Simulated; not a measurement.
# Run report: Si4H10, molecular dynamics

System: Si4H10.
Method: RHF/6-31G*.

One setting was made poor on purpose. It belongs to a series of runs on one base structure; here: dynamics from the start. Figures and captions count atoms from 1; the log counts them from 0 in places.

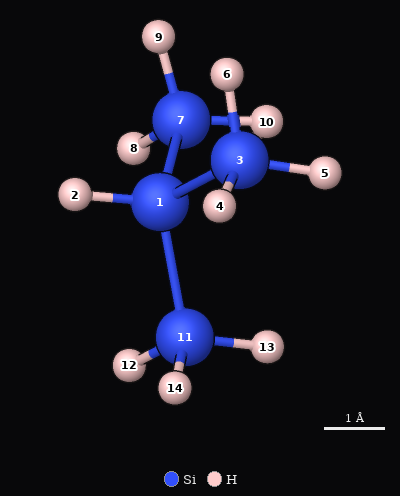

*The input geometry (ball-and-stick view, seen at an oblique angle; atoms are numbered from 1 in the order of the input).*

The input:
```yaml
crystal:
  periodic: [false, false, false]
  atoms:
    - { symbol: Si, position_ang: [0.013174, -0.074797, -0.011281] }
    - { symbol: H, position_ang: [0.039717, -0.251482, 1.461956] }
    - { symbol: Si, position_ang: [2.243845, 0.052782, -0.775695] }
    - { symbol: H, position_ang: [3.007607, -1.137211, -0.346299] }
    - { symbol: H, position_ang: [2.269886, 0.118623, -2.252874] }
    - { symbol: H, position_ang: [2.90744, 1.261612, -0.242475] }
    - { symbol: Si, position_ang: [-1.155167, 1.92131, -0.485121] }
    - { symbol: H, position_ang: [-2.564226, 1.816236, -0.050403] }
    - { symbol: H, position_ang: [-0.527622, 3.065879, 0.20974] }
    - { symbol: H, position_ang: [-1.132749, 2.18706, -1.939998] }
    - { symbol: Si, position_ang: [-1.092635, -1.937309, -0.952441] }
    - { symbol: H, position_ang: [-2.440947, -2.089461, -0.369104] }
    - { symbol: H, position_ang: [-1.232053, -1.757154, -2.412775] }
    - { symbol: H, position_ang: [-0.326871, -3.175987, -0.705728] }
basis:
  gaussian: { orbitals: "6-31G*" }
hamiltonian:
  xc: hf
md:
  timestep: 3.0
  n_steps: 40
  ensemble: nvt_langevin
  temperature: 300.0
  initial_velocities: maxwell_boltzmann
  seed: 419027
  friction: 0.001
```

Command:
```bash
dft run input.yaml --threads 1 --pin off --max-ram 2048MiB --backend cpu --events-out ev --progress --plain --runs-dir out
```

What the program printed:
```
Engine: dft, aarch64-unknown-linux-gnu
Functional definition: HF
  exchange = exact_x
  correlation = 0
1029 factors; integrals over basis functions are off by at most 7.8e-4 eV
mean field evaluation 1: about -31603.3140 eV, gradient 1.7e1 eV
mean field evaluation 2: about -31603.3964 eV, gradient 1.7e1 eV
mean field evaluation 4: about -31605.1791 eV, gradient 6.4e-1 eV
mean field evaluation 8: about -31605.1834 eV, gradient 3.6e-4 eV
mean field -31605.18340255 eV, -1161.4690672808 hartree, gradient 1.6e-5 eV, S^2 0.000000; 0 other end points of the search recorded, 0 dependent functions left out
the calculation of the forces begins
reference -31605.18340255 eV, -1161.4690672808 hartree; 33, 33 occupied and 63, 63 virtual orbitals, 1029 factors
md step     0: t =     0.00 fs  T =   278.6 K  F+E_penalty+E_count = -31605.18340255 eV  E_kin = 0.504114 eV  (27 SCF iters)
these checks for a lower state are left out or cut short: starts, cluster_reference, orbital_swaps, neighbouring_geometries, increment
1029 factors; integrals over basis functions are off by at most 8.4e-4 eV
mean field evaluation 16: about -31604.8274 eV, gradient 1.1e-5 eV
mean field -31604.82735744 eV, -1161.4559828647 hartree, gradient 1.1e-5 eV, S^2 0.000000; 0 other end points of the search recorded, 0 dependent functions left out
[... from here on the field's lines of each further geometry are left out, up to the last ...]
md step     1: t =     3.00 fs  T =   154.9 K  F+E_penalty+E_count = -31604.82735744 eV  E_kin = 0.280349 eV  (28 SCF iters)
md step     2: t =     6.00 fs  T =   187.4 K  F+E_penalty+E_count = -31604.95701784 eV  E_kin = 0.339202 eV  (28 SCF iters)
md step     3: t =     9.00 fs  T =   104.6 K  F+E_penalty+E_count = -31604.76233915 eV  E_kin = 0.189313 eV  (27 SCF iters)
md step     4: t =    12.00 fs  T =   163.4 K  F+E_penalty+E_count = -31604.96850123 eV  E_kin = 0.295702 eV  (28 SCF iters)
md step     5: t =    15.00 fs  T =   171.6 K  F+E_penalty+E_count = -31604.91975486 eV  E_kin = 0.310619 eV  (27 SCF iters)
md step     6: t =    18.00 fs  T =   161.2 K  F+E_penalty+E_count = -31604.88137020 eV  E_kin = 0.291688 eV  (27 SCF iters)
md step     7: t =    21.00 fs  T =   163.3 K  F+E_penalty+E_count = -31604.95624048 eV  E_kin = 0.295509 eV  (26 SCF iters)
md step     8: t =    24.00 fs  T =    98.1 K  F+E_penalty+E_count = -31604.72264073 eV  E_kin = 0.177578 eV  (27 SCF iters)
md step     9: t =    27.00 fs  T =   192.1 K  F+E_penalty+E_count = -31604.96980277 eV  E_kin = 0.347581 eV  (27 SCF iters)
md step    10: t =    30.00 fs  T =   151.8 K  F+E_penalty+E_count = -31604.83480166 eV  E_kin = 0.274620 eV  (28 SCF iters)
md step    11: t =    33.00 fs  T =   258.9 K  F+E_penalty+E_count = -31605.13977452 eV  E_kin = 0.468590 eV  (28 SCF iters)
md step    12: t =    36.00 fs  T =   138.2 K  F+E_penalty+E_count = -31604.75995895 eV  E_kin = 0.250171 eV  (28 SCF iters)
md step    13: t =    39.00 fs  T =   178.1 K  F+E_penalty+E_count = -31604.99316156 eV  E_kin = 0.322254 eV  (28 SCF iters)
md step    14: t =    42.00 fs  T =    91.5 K  F+E_penalty+E_count = -31604.73240108 eV  E_kin = 0.165598 eV  (28 SCF iters)
md step    15: t =    45.00 fs  T =   196.0 K  F+E_penalty+E_count = -31605.01147474 eV  E_kin = 0.354756 eV  (28 SCF iters)
md step    16: t =    48.00 fs  T =   159.9 K  F+E_penalty+E_count = -31604.85376701 eV  E_kin = 0.289422 eV  (27 SCF iters)
md step    17: t =    51.00 fs  T =   187.5 K  F+E_penalty+E_count = -31604.99478566 eV  E_kin = 0.339357 eV  (28 SCF iters)
md step    18: t =    54.00 fs  T =   106.8 K  F+E_penalty+E_count = -31604.78021900 eV  E_kin = 0.193342 eV  (27 SCF iters)
md step    19: t =    57.00 fs  T =   117.8 K  F+E_penalty+E_count = -31604.82993518 eV  E_kin = 0.213239 eV  (28 SCF iters)
md step    20: t =    60.00 fs  T =   157.2 K  F+E_penalty+E_count = -31604.93549818 eV  E_kin = 0.284505 eV  (28 SCF iters)
md step    21: t =    63.00 fs  T =   174.1 K  F+E_penalty+E_count = -31604.92344624 eV  E_kin = 0.315058 eV  (28 SCF iters)
md step    22: t =    66.00 fs  T =   196.0 K  F+E_penalty+E_count = -31604.99034726 eV  E_kin = 0.354770 eV  (27 SCF iters)
md step    23: t =    69.00 fs  T =   103.0 K  F+E_penalty+E_count = -31604.76970024 eV  E_kin = 0.186471 eV  (28 SCF iters)
md step    24: t =    72.00 fs  T =   162.9 K  F+E_penalty+E_count = -31604.95162531 eV  E_kin = 0.294720 eV  (28 SCF iters)
md step    25: t =    75.00 fs  T =   112.9 K  F+E_penalty+E_count = -31604.73189908 eV  E_kin = 0.204322 eV  (28 SCF iters)
md step    26: t =    78.00 fs  T =   218.8 K  F+E_penalty+E_count = -31605.06657827 eV  E_kin = 0.395861 eV  (27 SCF iters)
md step    27: t =    81.00 fs  T =   129.8 K  F+E_penalty+E_count = -31604.81474043 eV  E_kin = 0.234908 eV  (28 SCF iters)
md step    28: t =    84.00 fs  T =   173.2 K  F+E_penalty+E_count = -31604.96781716 eV  E_kin = 0.313340 eV  (28 SCF iters)
md step    29: t =    87.00 fs  T =    69.0 K  F+E_penalty+E_count = -31604.68343352 eV  E_kin = 0.124801 eV  (28 SCF iters)
md step    30: t =    90.00 fs  T =   141.7 K  F+E_penalty+E_count = -31604.94425214 eV  E_kin = 0.256345 eV  (28 SCF iters)
md step    31: t =    93.00 fs  T =   122.0 K  F+E_penalty+E_count = -31604.82278596 eV  E_kin = 0.220720 eV  (28 SCF iters)
md step    32: t =    96.00 fs  T =   182.9 K  F+E_penalty+E_count = -31604.96619871 eV  E_kin = 0.330995 eV  (28 SCF iters)
md step    33: t =    99.00 fs  T =   157.3 K  F+E_penalty+E_count = -31604.88826250 eV  E_kin = 0.284589 eV  (28 SCF iters)
md step    34: t =   102.00 fs  T =   128.9 K  F+E_penalty+E_count = -31604.83809299 eV  E_kin = 0.233235 eV  (28 SCF iters)
md step    35: t =   105.00 fs  T =   131.6 K  F+E_penalty+E_count = -31604.82582881 eV  E_kin = 0.238104 eV  (28 SCF iters)
md step    36: t =   108.00 fs  T =   147.5 K  F+E_penalty+E_count = -31604.82354168 eV  E_kin = 0.266964 eV  (28 SCF iters)
md step    37: t =   111.00 fs  T =   233.0 K  F+E_penalty+E_count = -31605.03882960 eV  E_kin = 0.421611 eV  (28 SCF iters)
md step    38: t =   114.00 fs  T =   151.1 K  F+E_penalty+E_count = -31604.75797429 eV  E_kin = 0.273497 eV  (28 SCF iters)
md step    39: t =   117.00 fs  T =   174.7 K  F+E_penalty+E_count = -31604.89138061 eV  E_kin = 0.316190 eV  (27 SCF iters)
the calculation of the forces begins
reference -31604.61829983 eV, -1161.4483001392 hartree; 33, 33 occupied and 63, 63 virtual orbitals, 1029 factors
1029 factors; integrals over basis functions are off by at most 8.4e-4 eV
mean field -31604.61829983 eV, -1161.4483001392 hartree, gradient 9.6e-6 eV, S^2 0.000000; 1 other end points of the search recorded, 0 dependent functions left out
the calculation of the forces begins
reference -31604.61829983 eV, -1161.4483001392 hartree; 33, 33 occupied and 63, 63 virtual orbitals, 1029 factors
md step    40: t =   120.00 fs  T =    82.9 K  F+E_penalty+E_count = -31604.61829983 eV  E_kin = 0.149932 eV  (28 SCF iters)
```

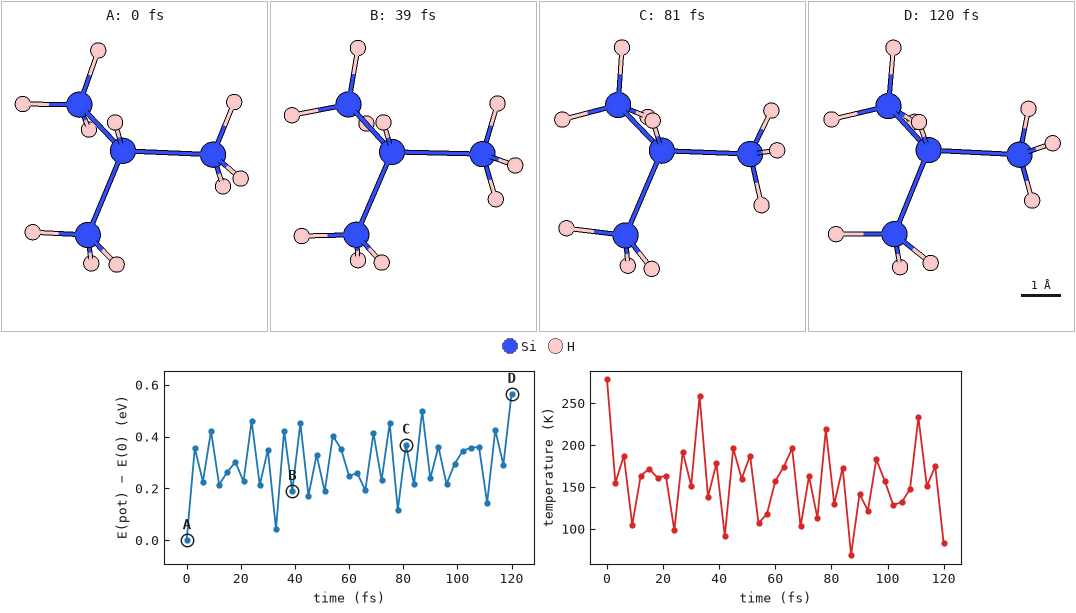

*Frames of the molecular dynamics (ball-and-stick, seen at a tilt) above the curves, on which the letters mark them.*

The trajectory kept here has 41 frames over 120 fs. The temperature starts at 279 K, ranges from 69 to 279 K and averages 150 K over the second half. The potential energy ends 0.565 eV above its first value. After an unweighted best fit of the last frame on the first, the root-mean-square displacement is 0.41 Å, and H6 has moved furthest (0.82 Å).

```
Total energy: -31604.61829983 eV, -1161.4483001392 hartree
Atom 0 at     0.045559    -0.036390     0.036179 Å, force     0.460027    -0.036282     0.322329 eV/Å
Atom 1 at     0.197950    -0.059241     1.554215 Å, force    -0.025522     0.018558    -0.814209 eV/Å
Atom 2 at     2.148314     0.333116    -1.078338 Å, force    -1.091800     2.028287    -0.814374 eV/Å
Atom 3 at     3.287554     0.126211    -0.205982 Å, force     0.504430    -0.496835     0.060482 eV/Å
Atom 4 at     2.167253    -0.250380    -2.466172 Å, force     0.209451    -0.240516     0.749836 eV/Å
Atom 5 at     2.156833     1.859386    -1.393961 Å, force     0.029620    -1.184729     0.362231 eV/Å
Atom 6 at    -1.369776     1.702564    -0.619357 Å, force    -0.455607     1.173785    -1.161304 eV/Å
Atom 7 at    -2.827741     1.325342    -0.506226 Å, force     0.599043     0.109915     0.013113 eV/Å
Atom 8 at    -1.141266     2.965883     0.183146 Å, force    -0.087675    -0.598607    -0.337330 eV/Å
Atom 9 at    -1.110995     2.062197    -2.131596 Å, force    -0.220265    -0.427876     1.508742 eV/Å
Atom 10 at    -0.859999    -2.081445    -0.652357 Å, force    -1.011151    -0.642970    -0.739108 eV/Å
Atom 11 at    -2.196354    -2.417115     0.081705 Å, force     1.362619     0.125508    -0.576881 eV/Å
Atom 12 at    -1.100520    -2.206910    -2.158807 Å, force    -0.117307     0.500711     0.882104 eV/Å
Atom 13 at     0.235149    -3.060627    -0.528243 Å, force    -0.155865    -0.328948     0.544369 eV/Å
Dipole moment:     0.088320    -0.123694     0.141953 e Å
```

Trajectory as extended XYZ (Å, eV, eV/Å), 7 of the 41 frames kept, from step=0 to step=40:
```
14
Properties=species:S:1:pos:R:3:forces:R:3 step=0 time_fs=0.0 energy=-31605.18340 temperature=278.6
Si    0.0132   -0.0748   -0.0113   -0.0071  -0.0067  -0.0048
H     0.0397   -0.2515    1.4620    0.0038  -0.0011  -0.0018
Si    2.2438    0.0528   -0.7757   -0.0031   0.0123   0.0031
H     3.0076   -1.1372   -0.3463    0.0021  -0.0006  -0.0022
H     2.2699    0.1186   -2.2529   -0.0008   0.0002   0.0071
H     2.9074    1.2616   -0.2425   -0.0006  -0.0099  -0.0036
Si   -1.1552    1.9213   -0.4851    0.0072   0.0145   0.0003
H    -2.5642    1.8162   -0.0504    0.0066   0.0016  -0.0024
H    -0.5276    3.0659    0.2097   -0.0098  -0.0109  -0.0104
H    -1.1327    2.1871   -1.9400   -0.0027  -0.0010   0.0112
Si   -1.0926   -1.9373   -0.9524    0.0123   0.0195   0.0064
H    -2.4409   -2.0895   -0.3691   -0.0177  -0.0007   0.0059
H    -1.2321   -1.7572   -2.4128    0.0001   0.0011  -0.0115
H    -0.3269   -3.1760   -0.7057    0.0097  -0.0184   0.0027
14
Properties=species:S:1:pos:R:3:forces:R:3 step=7 time_fs=21.0 energy=-31604.95624 temperature=163.3
Si    0.0533   -0.0619   -0.0156   -0.6582  -0.3463  -0.4923
H     0.1025   -0.1974    1.4387   -0.0117  -0.0582   0.4520
Si    2.2209    0.1246   -0.8082    0.2334  -0.7918   0.0204
H     3.0309   -0.8973   -0.0531   -0.1602   0.2130  -0.6067
H     2.1847   -0.0254   -2.2814    0.1884  -0.3386   0.0822
H     2.8373    1.4005   -0.5777    0.2963   0.8719   0.2843
Si   -1.2141    1.8692   -0.4867    0.2727   0.0391   0.2637
H    -2.6338    1.7865   -0.1724   -0.4113  -0.2132   0.2323
H    -0.6268    2.9576    0.2981    0.0751   0.2610   0.2111
H    -1.1385    2.2695   -1.8779    0.1492   0.0283  -0.6616
Si   -1.0566   -1.9943   -0.8989    0.8129   0.2661  -0.0456
H    -2.3543   -1.9703   -0.2381   -0.3998  -0.4029   0.2039
H    -1.2588   -1.8837   -2.3409   -0.1646   0.2892  -0.3783
H    -0.2931   -3.2692   -0.7941   -0.2222   0.1822   0.4344
14
Properties=species:S:1:pos:R:3:forces:R:3 step=13 time_fs=39.0 energy=-31604.99316 temperature=178.1
Si    0.0345   -0.0836   -0.0250    0.1178   0.4006   0.1913
H     0.1048   -0.1736    1.4500    0.0509  -0.0540   0.1055
Si    2.2393    0.1764   -0.8603    0.1249  -0.1206   0.1036
H     3.2448   -0.7122   -0.2336   -0.0974   0.2156   0.3934
H     2.3222   -0.2988   -2.2496   -0.1922   0.3467  -0.3553
H     2.6209    1.6184   -0.7129    0.0310  -0.4386  -0.1587
Si   -1.2567    1.8559   -0.4902   -0.1067  -0.5750   0.2054
H    -2.6746    1.4761   -0.2050    0.2398   0.2829  -0.1805
H    -0.8619    2.9687    0.4045   -0.0297  -0.0077  -0.1836
H    -1.0799    2.2103   -1.9162   -0.1294   0.1587   0.0921
Si   -1.0130   -2.0071   -0.8412   -0.4464  -0.1768   0.0880
H    -2.3138   -2.3289   -0.2215   -0.1651   0.3808   0.0617
H    -1.2654   -1.7901   -2.2881    0.2124  -0.3110   0.0492
H    -0.2408   -3.2058   -0.4822    0.3903  -0.1015  -0.4122
14
Properties=species:S:1:pos:R:3:forces:R:3 step=20 time_fs=60.0 energy=-31604.93550 temperature=157.2
Si    0.0245   -0.0715    0.0000    0.5720   0.0566  -0.7414
H     0.2059   -0.2660    1.4358   -0.0257   0.0654   0.4933
Si    2.2404    0.2212   -0.9328   -0.6131  -0.6194   0.7525
H     3.2575   -0.3617    0.0016   -0.2375  -0.0563  -0.4838
H     2.3384   -0.2357   -2.3254    0.0941  -0.3785  -0.0374
H     2.4883    1.6281   -0.9928    0.2420   1.1159   0.0227
Si   -1.3031    1.8133   -0.4910    0.0446  -0.4011   0.0067
H    -2.7223    1.4970   -0.4714   -0.5238  -0.2079   0.2002
H    -1.0651    2.9607    0.3508    0.1754   0.4857   0.6032
H    -1.0420    2.2486   -1.8414    0.2937   0.1435  -0.8018
Si   -0.9860   -2.0409   -0.7840    1.3655  -0.1806   0.0836
H    -2.2419   -2.2415   -0.1071   -0.6411  -0.3269   0.3566
H    -1.1768   -2.0473   -2.2185   -0.2731   0.1816  -0.6511
H     0.0166   -3.1349   -0.5585   -0.4729   0.1218   0.1966
14
Properties=species:S:1:pos:R:3:forces:R:3 step=27 time_fs=81.0 energy=-31604.81474 temperature=129.8
Si    0.0809   -0.0497    0.0022   -0.7097  -0.0362   0.7696
H     0.2126   -0.0927    1.5276   -0.0256  -0.0437  -0.8750
Si    2.1653    0.2780   -0.9708    0.4617   0.9885  -1.0186
H     3.1465   -0.2615   -0.0456    0.4899  -0.2412   0.1831
H     2.2032   -0.4695   -2.2768    0.0682   0.2490   0.4553
H     2.5571    1.7481   -1.2668   -0.4744  -1.1449   0.2948
Si   -1.3356    1.7796   -0.5260    0.3857   0.7214  -0.7601
H    -2.7930    1.4510   -0.5157    0.3656   0.0656  -0.0018
H    -1.0637    2.8831    0.4776   -0.1880  -0.4512  -0.5630
H    -0.9347    2.2708   -1.9580   -0.4684  -0.3701   1.3324
Si   -0.9256   -2.0799   -0.7401   -1.5534   0.1886  -0.2504
H    -2.3070   -2.2063   -0.0016    1.3925  -0.0162  -0.6609
H    -1.2310   -2.0494   -2.2349    0.1784   0.1745   0.8378
H    -0.1021   -3.2812   -0.5505    0.0776  -0.0844   0.2566
14
Properties=species:S:1:pos:R:3:forces:R:3 step=33 time_fs=99.0 energy=-31604.88826 temperature=157.3
Si    0.0668   -0.0473   -0.0001    0.0057  -0.0447   0.0927
H     0.2619   -0.0109    1.4542   -0.0468  -0.0013   0.3360
Si    2.1350    0.3166   -1.0105    0.4889  -1.8051   0.5336
H     3.2925   -0.1804   -0.2031   -0.2932   0.2865   0.0143
H     2.1927   -0.5164   -2.2145   -0.0412   0.0541  -0.4692
H     2.2980    1.6855   -1.3189    0.2674   1.4211  -0.3863
Si   -1.3323    1.7519   -0.5740   -0.1572  -0.6620   0.4105
H    -2.7127    1.3038   -0.4717   -0.5524  -0.1081  -0.0383
H    -1.1611    2.8355    0.3584    0.1826   0.6419   0.5531
H    -1.1144    2.2701   -1.8971    0.2175   0.1937  -0.8603
Si   -0.8957   -2.0802   -0.7025    0.9809   0.0294   0.9016
H    -2.1312   -2.3439   -0.0260   -0.9506  -0.0235   0.4012
H    -1.1474   -1.8182   -2.0869   -0.1531  -0.2622  -1.1122
H    -0.0591   -3.2792   -0.4100    0.0516   0.2801  -0.3767
14
Properties=species:S:1:pos:R:3:forces:R:3 step=40 time_fs=120.0 energy=-31604.61830 temperature=82.9
Si    0.0456   -0.0364    0.0362    0.4600  -0.0363   0.3223
H     0.1979   -0.0592    1.5542   -0.0255   0.0186  -0.8142
Si    2.1483    0.3331   -1.0783   -1.0918   2.0283  -0.8144
H     3.2876    0.1262   -0.2060    0.5044  -0.4968   0.0605
H     2.1673   -0.2504   -2.4662    0.2095  -0.2405   0.7498
H     2.1568    1.8594   -1.3940    0.0296  -1.1847   0.3622
Si   -1.3698    1.7026   -0.6194   -0.4556   1.1738  -1.1613
H    -2.8277    1.3253   -0.5062    0.5990   0.1099   0.0131
H    -1.1413    2.9659    0.1831   -0.0877  -0.5986  -0.3373
H    -1.1110    2.0622   -2.1316   -0.2203  -0.4279   1.5087
Si   -0.8600   -2.0814   -0.6524   -1.0112  -0.6430  -0.7391
H    -2.1964   -2.4171    0.0817    1.3626   0.1255  -0.5769
H    -1.1005   -2.2069   -2.1588   -0.1173   0.5007   0.8821
H     0.2351   -3.0606   -0.5282   -0.1559  -0.3289   0.5444
```

Summary:

```csv
quantity,value
outcome,finished
mean temperature over the second half,150 K
trajectory,"40 steps, 120 fs"
ensemble,nvt_langevin
temperature in the input,300.0 K
time step,3.0 fs
potential energy (last step),−31604.6183 eV
mean-field energy (last step),−31604.6183 eV
largest force (length of the vector) (last step),2.443 eV/Å
hardware,"1 thread of Arm Neoverse V1, 24 GiB of memory available, shared host"
wall time,2.1 min
peak memory,0.2 GiB
```

A deliberately poor setting: time step. So short a trajectory is not equilibrated. The logged temperature at the start can lie below the typed one, since it is counted over all degrees of freedom. The temperature stays far from the 300 K of the thermostat over the second half: the run isn't equilibrated.
